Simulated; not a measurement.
## k-point convergence of GW for HfSeS (1T monolayer (Janus))

Wanted: mesh convergence of the gap correction in HfSeS (1T monolayer (Janus)).

Program: an electronic-structure code. Level of theory: G0W0 on PBE, plane waves, PAW; PAW set soft_1. Results are calculated unless marked as measured.

### 1. The starting structure

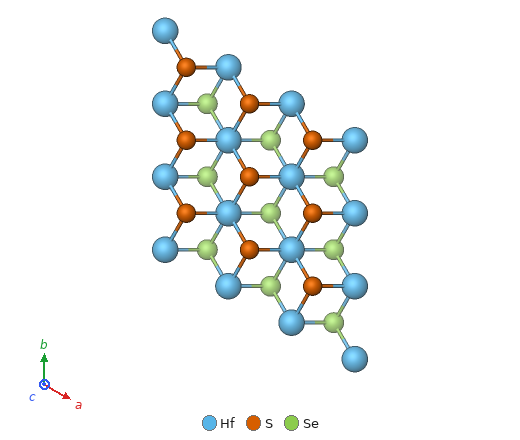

The cell as given, from above (hafnium blue, sulfur orange, selenium green). 3×3×1 cells are drawn. Some periodic images of atoms are drawn too.

The cell holds 3 atoms: 1 Hf, 1 S and 1 Se. Its edges and angles: a = 3.718 Å, b = 3.718 Å, c = 29.200 Å, α = 90.0°, β = 90.0°, γ = 120.0°. Vacuum lies along c.

The structure was relaxed with PBE. The runs that relaxed it are not among those shown. Spin-orbit coupling is left out unless a step names it. The Coulomb interaction is cut off across the vacuum.

### 2. The 3×3×1 mesh

Now the one-shot GW correction: screening in the RPA, then the self-energy of the levels asked for. This step takes PAW set soft_1 files.

Contents of input.yaml:

```yaml
crystal:
  lattice:
    - [3.7179336026, 0.0, 0.0]
    - [-1.8589668013, 3.2198249494, 0.0]
    - [0.0, 0.0, 29.2]
  atoms:
    - { symbol: Hf, position: [0.0, 0.0, 0.5040334804] }
    - { symbol: S, position: [0.3333333333, 0.6666666667, 0.5515380749] }
    - { symbol: Se, position: [0.6666666667, 0.3333333333, 0.4484619251] }
  periodic: [true, true, false]
kpoints:
  mp_grid: { grid: [3, 3, 1] }
hamiltonian:
  xc: pbe
  pseudopotentials: { kind: paw, paw: { folder: soft_1 } }
scf:
  occupations: { method: fixed }
gw:
  n_empty_bands: 314
  ecut_chi: 54.0
  qp_bands: [v2, c2]
  qp_kpoints: band_edges
  screening: { model: contour_deformation }
```

On the command line:

```sh
$ dft run input.yaml --threads 4 --pin off --max-ram 17510MiB --backend cpu --events-out ev --progress --plain --runs-dir out
```

Numbers of over 12 decimals in the logs are rounded to 6 here.

The program printed:

```text
Engine: dft, aarch64-unknown-linux-gnu
Pseudopotentials: kind: paw
Pseudopotential: Hf, paw, valence charge 26, recommended cutoff 420 eV (normal), soft_1/Hf.paw
Pseudopotential: S, paw, valence charge 6, recommended cutoff 420 eV (normal), soft_1/S.paw
Pseudopotential: Se, paw, valence charge 16, recommended cutoff 420 eV (normal), soft_1/Se.paw
Functional definition: PBE
  parameter kappa = 0.804
  parameter beta = 0.066725
  exchange = pbe_x(kappa = kappa, mu = beta*pi^2/3)
  correlation = pbe_c(beta = beta)
Crystal: 3 atoms, lattice volume = 349.556 Å³
Basis set: ecut = 420 eV, 6865 PW (Γ)
Bands: 29, of which v1, the nominal top of the filled ones, is band 24 counted from 1 (23 counted from 0)
Symmetry: 6 space group operations
Space group: P3m1 (ITA 156), of the structure as read, at distance tolerance 7.0e-5 Å
k-points: 3 of 9 (time reversal used)
Non-local potential: Hf, projectors of the file, l = 0: 3, l = 1: 2, l = 2: 2, l = 3: 3
Non-local potential: S, projectors of the file, l = 0: 2, l = 1: 2, l = 2: 1
Non-local potential: Se, projectors of the file, l = 0: 2, l = 1: 2, l = 2: 3, l = 3: 1
PAW form: soft (Blöchl's): semilocal exchange-correlation on the pseudo side does not see the compensation charge
PAW one-centre angular grid: Hf, 590 points (default); XC on 64 Gauss nodes
PAW one-centre angular grid: S, 110 points (default); XC on 64 Gauss nodes
PAW one-centre angular grid: Se, 590 points (default); XC on 64 Gauss nodes
Initial density: superposition of atomic densities (neutral atoms: chi_scale 0, normalization atom)
Initial wavefunctions: pseudopotential atomic-orbital guess
Functional: x = pbe(κ = 0.804, μ = 0.219515), c = pbe(β = 0.066725)
SCF iter   1: F=—  HF=-22098.311923 eV  |F-HF|=—  |Δ(HF+E_count)|=         —  Δρ=2.24e-2  dr2=2.95e0  ethr=3.10e-3  ⟨swp⟩=6.3  Hψ=396  notcnv=0  defer=8
preconditioner: auto → Resta (q_TF=auto, 1.960 Å⁻¹)  ε∞=1.8  [insulator: Δε(μ)=1.860 eV  Ē_g=11.834 eV  n_scr=24 (ndim 8)  ℏωp=10.9 eV  f_vac=0.770  ε∞_Penn≈1.8  vacuum switching on, ρ_ref=1.0e-2 e/Å³]
SCF iter   2: F=—  HF=-22097.556038 eV  |F-HF|=—  |Δ(HF+E_count)|=   7.56e-1  Δρ=9.39e-3  dr2=4.97e-1  ethr=3.10e-3  ⟨swp⟩=4.7  Hψ=207  notcnv=0  defer=7
SCF iter   3: F=—  HF=-22097.487417 eV  |F-HF|=—  |Δ(HF+E_count)|=   6.86e-2  Δρ=5.30e-3  dr2=1.62e-1  ethr=1.04e-3  ⟨swp⟩=3.7  Hψ=163  notcnv=0  defer=9
SCF iter   4: F=—  HF=-22097.478330 eV  |F-HF|=—  |Δ(HF+E_count)|=   9.09e-3  Δρ=2.66e-3  dr2=8.65e-2  ethr=3.37e-4  ⟨swp⟩=3.7  Hψ=181  notcnv=0  defer=9
SCF iter   5: F=—  HF=-22097.472608 eV  |F-HF|=—  |Δ(HF+E_count)|=   5.72e-3  Δρ=1.45e-3  dr2=1.27e-2  ethr=1.80e-4  ⟨swp⟩=3.3  Hψ=113  notcnv=0  defer=9
SCF iter   6: F=—  HF=-22097.472781 eV  |F-HF|=—  |Δ(HF+E_count)|=   1.74e-4  Δρ=6.04e-4  dr2=1.88e-3  ethr=2.65e-5  ⟨swp⟩=3.0  Hψ=142  notcnv=0  defer=9
SCF iter   7: F=—  HF=-22097.472936 eV  |F-HF|=—  |Δ(HF+E_count)|=   1.55e-4  Δρ=1.42e-4  dr2=8.51e-5  ethr=3.91e-6  ⟨swp⟩=2.7  Hψ=126  notcnv=0  defer=9
SCF iter   8: F=—  HF=-22097.472958 eV  |F-HF|=—  |Δ(HF+E_count)|=   2.20e-5  Δρ=3.58e-5  dr2=2.29e-6  ethr=1.77e-7  ⟨swp⟩=3.7  Hψ=199  notcnv=0  defer=9
SCF iter   9: F=—  HF=-22097.472959 eV  |F-HF|=—  |Δ(HF+E_count)|=   9.63e-7  Δρ=1.53e-5  dr2=6.63e-7  ethr=4.76e-9  ⟨swp⟩=3.0  Hψ=183  notcnv=0  defer=9
SCF iter  10: F=—  HF=-22097.472959 eV  |F-HF|=—  |Δ(HF+E_count)|=   4.38e-7  Δρ=3.50e-6  dr2=3.61e-8  ethr=2.08e-10  ⟨swp⟩=17.3  Hψ=570  notcnv=0
SCF iter  11: F=-22097.472959 eV  HF=-22097.472959 eV  |F-HF|=3.90e-9  |Δ(HF+E_count)|=   1.20e-9  Δρ=1.30e-6  dr2=5.06e-9  ethr=7.51e-11  ⟨swp⟩=4.0  Hψ=237  notcnv=0
SCF 1 converged in 11 iterations: F = -22097.472959 eV  dr2 = 5.06e-9
[...]
NSCF: frozen V_eff on 3 k-points
WARN: eigensolver did not converge (k=2): 2 band(s) unlocked after 6 eigensolves, warm-restarted (20 sweeps on the last) at ethr=5.75e-12 eV (storage-precision floor; scheduled 1.00e-12 eV) (lowest unlocked band 341, counted from 0; max residual 1.16e-3 eV among the unlocked bands, 1.16e-3 eV over every band; other slots of this pass that fall short are told together in one closing line; warning suppressed until the next SCF loop or pass starts)
G₀W₀ screening: q 1/3
[... further progress lines ...]
NSCF: frozen V_eff on 1 k-points
SCF converged after 11 iterations
Free energy (F): -22097.472959 eV
Harris-Foulkes:  -22097.472959 eV  (|F-HF|=3.90e-9)
Internal energy: -22097.472959 eV  (E = F + TS)
E sigma→0 (E₀):  -22097.472959 eV
Fermi energy:    -5.746832 eV
--- Per-component energies (eV) ---
  E_band       = -1307.163401
  E_kinetic    = 620.760518
  E_local      = -115069.029596  (includes V_loc(G=0)·N_el)
  E_nonlocal   = -259.483114
  E_hartree    = 57041.693877
  E_xc         = -439.853452
  E_vxc        = -426.888796  (∫ρ·V_xc dr)
  E_paw        = -10435.670864  (= ΣΔE_a)
  E_vpaw       = -255.914906  (= ΣTr[D̂ρ^β])
  E_aug_tail   = -0.000294  (compensation charges beyond the density's cutoff)
  E_ewald      = 46444.109967
  E_smearing   = -0.000000  (= −TS)
  E_closure    = -0.000000  (closes the sum)
  Σ components = -22097.472959   (vs F -22097.472959, Δ=0.00e0)
--- Band table (eV) ---
  k-point 0: bands = [... 20 lower, -8.6385, -6.9111, -5.7468, -5.7468, -4.2120, -4.2120, -3.5917, -1.2346, ... 1 higher]
  k-point 1: bands = [... 20 lower, -8.5183, -8.4430, -6.9171, -6.8293, -4.8096, -2.6626, -2.4742, -0.7482, ... 1 higher]
  k-point 2: bands = [... 20 lower, -9.2272, -7.9842, -7.8550, -7.7583, -3.5376, -2.8980, -2.6155, -0.6590, ... 1 higher]
--- G₀W₀: contour deformation, 7 samples at zero and on the imaginary axis and 1 off it, 9 q-points, 314 empty bands' worth ---
  eigenvalues of the whole cell's RPA ε∞ on this k-mesh (on a slab, of 1 + 4πα/V) = 1.1619, 6.3508, 6.3508; static W/v taken at q = 0 is 0.383212
  band pass: the eigensolver left bands unlocked in 1 slot; of largest residual, k=2: 1 band unlocked, the lowest band 342 (counted from 1), max residual 1.66e-4 eV over all its bands; `*` marks the rows of those k-points, and any row can be off: every row's sums read bands of every k-point
  gw.qp_kpoints: band_edges: 3 of 3 stored k-points solved, in 1 pass; an edge of the gap read off the rows below is read off those points alone
    ik  band        ε_KS         Σx   Σc(E_QP)       V_xc       Z   E_QP_lin       E_QP  E_QP is
     0    23     -5.7468   -18.4135     2.2065   -16.0599  0.6993    -5.8949    -5.8940  root
     0    24     -5.7468   -18.4135     2.2065   -16.0599  0.6993    -5.8949    -5.8940  root
     0    25     -4.2120   -10.4464    -4.8083   -15.8382  0.6952    -3.6086    -3.6285  root
     0    26     -4.2120   -10.4464    -4.8083   -15.8382  0.6952    -3.6086    -3.6285  root
     1    23     -6.9171   -17.4889     2.4123   -14.8515  0.6876    -7.1447    -7.1422  root
     1    24     -6.8293   -17.9148     2.3709   -15.2970  0.6873    -7.0789    -7.0761  root
     1    25     -4.8096    -9.7993    -4.2383   -14.4986  0.7022    -4.3381    -4.3486  root
     1    26     -2.6626   -11.2998    -5.2810   -17.2080  0.6940    -2.0085    -2.0355  root
     2    23     -7.8550   -17.5673     2.9135   -14.3014  0.6798    -8.2143    -8.2073  root *
     2    24     -7.7583   -17.7188     2.6377   -14.8382  0.6732    -8.0037    -8.0013  root *
     2    25     -3.5376   -10.1349    -5.0371   -15.7281  0.6913    -2.9648    -2.9814  root *
     2    26     -2.8980   -11.0702    -4.8689   -16.5124  0.6843    -2.3126    -2.3248  root *
```

Run time: 36 s. Hardware: 4 threads of Arm Neoverse V2, shared host; peak memory 2.2 GiB; 2.2 min of CPU time.

Reading the cycles: dr2 is the Hartree energy of the density residual (eV), the measure of convergence; HF is the Harris–Foulkes estimate of the energy, which meets the free energy F at convergence.

This step gave:

- bands summed: 338
- plane waves in the screening matrix: 299
- q-points in the mesh: 9
- G0W0 gap on the mesh: 1.545 eV
- k of the valence top: 0, 0, 0
- k of the conduction bottom: 0, 0.3333, 0
- starting gap on the mesh: 0.9372 eV
- Z at the valence top: 0.6993
- Z at the conduction bottom: 0.7022
- least direct G0W0 gap on the computed points: 2.265 eV

The gap on the mesh goes from 0.94 eV to 1.55 eV, a correction of +0.61 eV. Between the two edge states, bare exchange in place of the xc potential would open the gap by 7.05 eV, and correlation takes back 6.44 eV.

### 3. The 6×6×1 mesh

Only the mesh changes. It samples the long-range screening, which converges on its own terms.

input.yaml: that of step 2 with these lines changed.

```diff
@@ -11,3 +11,3 @@
 kpoints:
-  mp_grid: { grid: [3, 3, 1] }
+  mp_grid: { grid: [6, 6, 1] }
 hamiltonian:
```

The program printed:

```text
[...]
Crystal: 3 atoms, lattice volume = 349.556 Å³
Basis set: ecut = 420 eV, 6865 PW (Γ)
Bands: 29, of which v1, the nominal top of the filled ones, is band 24 counted from 1 (23 counted from 0)
[... 1 set-up line as in the run before ...]
[...]
k-points: 7 of 36 (time reversal used)
[...]
SCF iter   1: F=—  HF=-22098.471166 eV  |F-HF|=—  |Δ(HF+E_count)|=         —  Δρ=2.16e-2  dr2=2.71e0  ethr=3.10e-3  ⟨swp⟩=6.7  Hψ=928  notcnv=0  defer=19
[...]
SCF iter  10: F=-22097.707628 eV  HF=-22097.707628 eV  |F-HF|=6.09e-9  |Δ(HF+E_count)|=   4.03e-8  Δρ=4.03e-6  dr2=3.31e-8  ethr=2.08e-10  ⟨swp⟩=19.3  Hψ=1185  notcnv=0
SCF 1 converged in 10 iterations: F = -22097.707628 eV  dr2 = 3.31e-8
[...]
NSCF: frozen V_eff on 7 k-points
[...]
G₀W₀ screening: q 1/7
[... further progress lines ...]
SCF converged after 10 iterations
Free energy (F): -22097.707628 eV
[...]
1    23     -6.5631   -17.3715     2.1189   -14.8189  0.7095    -7.0056    -6.9968  root
     1    24     -6.4226   -17.4685     1.5822   -15.5490  0.7163    -6.7648    -6.7599  root
     1    25     -4.3250   -10.4065    -4.1312   -15.2249  0.7180    -3.6137    -3.6377  root
     1    26     -3.4335   -11.2579    -4.4550   -16.4395  0.6992    -2.6795    -2.7070  root
[...]
4    23     -7.3659   -17.2686     1.9709   -14.9170  0.6937    -7.7527    -7.7466  root
     4    24     -6.6630   -17.7485     2.2062   -15.1223  0.7064    -7.0912    -7.0830  root
     4    25     -3.9490   -10.3241    -4.3593   -15.3674  0.7086    -3.2396    -3.2650  root
     4    26     -3.5255   -10.6843    -4.1270   -15.4846  0.7055    -2.8275    -2.8523  root
     6    23     -7.9051   -17.6013     2.7654   -14.3259  0.6838    -8.4297    -8.4151  root *
     6    24     -7.8104   -17.7691     2.5040   -14.8416  0.6774    -8.2458    -8.2339  root *
     6    25     -3.5050   -10.1811    -4.7985   -15.6958  0.7063    -2.7597    -2.7888  root *
     6    26     -2.8984   -11.0285    -4.7296   -16.4964  0.6912    -2.1267    -2.1601  root *
[key lines of the parts left out:]
Fermi energy:    -5.813362 eV
```

Run time: 2.3 min. Hardware: 4 threads; peak memory 3.1 GiB.

Numbers from this step:

```yaml
bands_summed: 338
plane_waves_in_the_screening_matrix: 299
q_points_in_the_mesh: 36
g0w0_gap_on_the_mesh: 1.794 eV
k_of_the_valence_top: 0, 0, 0
k_of_the_conduction_bottom: 0, -0.5, 0
starting_gap_on_the_mesh: 0.8536 eV
z_at_the_valence_top: 0.7231
z_at_the_conduction_bottom: 0.7232
least_direct_g0w0_gap_on_the_computed_points: 2.666 eV
```

Against the run with 3×3×1 mesh, 314 empty bands, screening to 54 eV, PAW set soft_1 files, the gap moves by +0.25 eV, while the start moved by −0.08 eV. A band edge is found at another k point on this mesh.

### 4. The 9×9×1 mesh

input.yaml: that of step 3 with these lines changed.

```diff
@@ -11,3 +11,3 @@
 kpoints:
-  mp_grid: { grid: [6, 6, 1] }
+  mp_grid: { grid: [9, 9, 1] }
 hamiltonian:
```

The program printed:

```text
[...]
Crystal: 3 atoms, lattice volume = 349.556 Å³
Basis set: ecut = 420 eV, 6865 PW (Γ)
Bands: 29, of which v1, the nominal top of the filled ones, is band 24 counted from 1 (23 counted from 0)
[... 1 set-up line as in the run before ...]
[...]
k-points: 12 of 81 (time reversal used)
[...]
9    26     -3.2780   -10.6052    -4.2591   -15.5819  0.7021    -2.5320    -2.5604  root
    11    23     -7.9093   -17.6033     2.7285   -14.3288  0.6887    -8.4700    -8.4553  root *
    11    24     -7.8153   -17.7751     2.4722   -14.8417  0.6832    -8.2908    -8.2766  root *
    11    25     -3.4984   -10.1847    -4.7520   -15.6915  0.7127    -2.7125    -2.7436  root *
    11    26     -2.8954   -11.0230    -4.6971   -16.4934  0.6929    -2.0884    -2.1221  root *
[key lines of the parts left out:]
SCF converged after 11 iterations
Free energy (F): -22097.721908 eV
Fermi energy:    -5.819630 eV
```

Run time: 8.4 min. Hardware: 4 threads; peak memory 2.9 GiB.

This step gave:

```
bands summed                                 : 338
plane waves in the screening matrix          : 299
G0W0 gap on the mesh                         : 1.896 eV
k of the valence top                         : 0, 0, 0
k of the conduction bottom                   : 0, 0.4444, 0
starting gap on the mesh                     : 0.8810 eV
least direct G0W0 gap on the computed points : 2.745 eV
```

Against the run with 6×6×1 mesh, 314 empty bands, screening to 54 eV, PAW set soft_1 files, the gap moves by +0.10 eV, while the start moved by +0.03 eV. A band edge is found at another k point on this mesh.

### 5. The meshes together

Times are wall times on 4 threads of Arm Neoverse V2, shared host, good to a factor of about two.

```tsv
mesh	points	irreducible	start (eV)	G0W0 (eV)	shift (eV)	mean of 1 + 4πα/V (set by the cell height)	time
3×3×1	9	3	0.937	1.545	+0.608	4.62	36 s
6×6×1	36	7	0.854	1.794	+0.941	2.98	2.3 min
9×9×1	81	12	0.881	1.896	+1.015	2.64	8.4 min
```

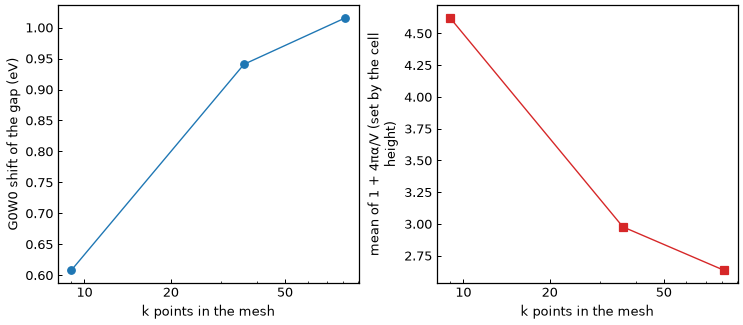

Shift and screening against the mesh.

### 6. Outcome

| Property | Result |
| --- | --- |
| 3×3×1 | 1.545 eV (shift +0.608) |
| 6×6×1 | 1.794 eV (shift +0.941) |
| 9×9×1 | 1.896 eV (shift +1.015) |
| settings | PBE start, 314 empty bands, 54 eV |

What this shows: The shift is +0.61 eV on 3×3×1 and +1.02 eV on 9×9×1. On 9×9×1 the edges lie at Γ and (0.000, 0.444, 0.000), on 6×6×1 at Γ and (0.000, 0.500, 0.000), so these two shifts belong to different pairs of states. The mean of 1 + 4πα/V (set by the cell height) ranges from 2.64 to 4.62 and ends at 2.64; the coarsest mesh overstates it. The starting gap changes too, by 0.08 eV, since the meshes hold different points and converge the density differently. From 9 to 81 points the time grows 14-fold. Bands and cutoff are modest here, so the values stand off the basis limit. The mesh in the plane is coarse for a sheet; gap and any exciton binding can still move on denser ones. The many-body steps are scalar-relativistic: spin-orbit coupling is not in them.

[Paths, hosts, dates, memory and timing lines, banners, echoed tables and standing remarks are left out of the program output.]

[Logs are printed without paths, hosts, clocks, repeated set-up lines and the standing remarks that a program may print on its own settings, such as how far it seeks lower states.]

[Runs of the session that timed out or met a known fault of the program may be left out.]

[Cells called generated may have been cut or substituted from an entry of the Crystallography Open Database or the Materials Project.]

[Hosts, paths, dates, database ids (printed as entryN), source tags and the programs' standing remarks are cut or masked in the printed files.]
